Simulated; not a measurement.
**Run report: Al₂H₃ (charge +1), single-point calculation**

- system: Al₂H₃, charge +1
- method: RKS PBE0-DH/def2-SVPD

The geometry comes from this level: PBE-D4/def2-TZVP.

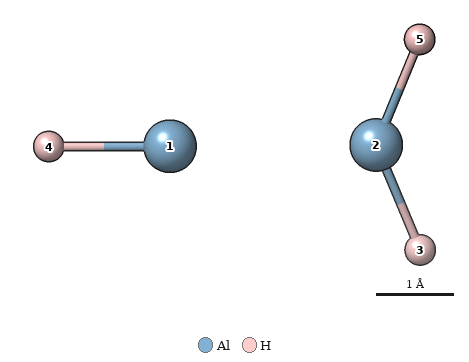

Figure 1. The structure as given in the input (ball-and-stick view, seen at an oblique angle; atoms are numbered from 1 in the order of the input). Sticks mark near contacts.

## Input file
```yaml
crystal:
  periodic: [true, true, true]
  atoms:
    - {symbol: Al, position_ang: [0.084527, -1.444495, 0.509572]}
    - {symbol: Al, position_ang: [-0.066969, 1.102488, -0.387997]}
    - {symbol: H, position_ang: [-1.440243, 1.770232, 0.007485]}
    - {symbol: H, position_ang: [0.179092, -2.942687, 1.034198]}
    - {symbol: H, position_ang: [1.243592, 1.514453, -1.163248]}
basis:
  gaussian: {orbitals: def2-SVPD}
total_charge: 1
hamiltonian: {xc: {name: PBE0-DH}}
output: {forces: true}
```

Machine: 2 threads of Intel Xeon, 63 GiB of memory available, shared host.

Launch command:
```bash
dft run in.yaml --threads 2 --pin off --events-out ev --progress --plain --max-ram 4352MiB
```

## Output
```
Error: YAML parse error: error: line 2 column 3: crystal: missing field `lattice` (a structure is typed as `lattice` and `atoms`, a molecule's as `atoms` in Å alone, or read from a run's directory, `checkpoint`)
 --> <input>:2:3
  |
1 | crystal:
2 |   periodic: [true, true, true]
  |   ^ crystal: missing field `lattice` (a structure is typed as `lattice` and `atoms`, a molecule's as `atoms` in Å alone, or read from a run's directory, `checkpoint`)
3 |   atoms:
4 |     - {symbol: Al, position_ang: [0.084527, -1.444495, 0.509572]}
  |
```

## Outcome

| quantity | value |
| --- | --- |
| outcome | refused by the program |

## Diagnosis

The input was spoiled on purpose: periodic. The program refused the input: “YAML parse error: error: line 2 column 3: crystal: missing field `lattice` (a structure is typed as `lattice` and `atoms`, a molecule's as `atoms` in Å alone, or read from a run's directory, `checkpoint`) --> <input>:2:3 | 1 | crystal: 2 | periodic: [true, true, true] | ^ crystal: missing field `lattice` (a structure …”

Run time: the run behind this (5 atoms in its input) lasted 0.05 s of wall time on 2 threads of Intel Xeon Platinum 8488C. The machine was shared, and the program was a development build.
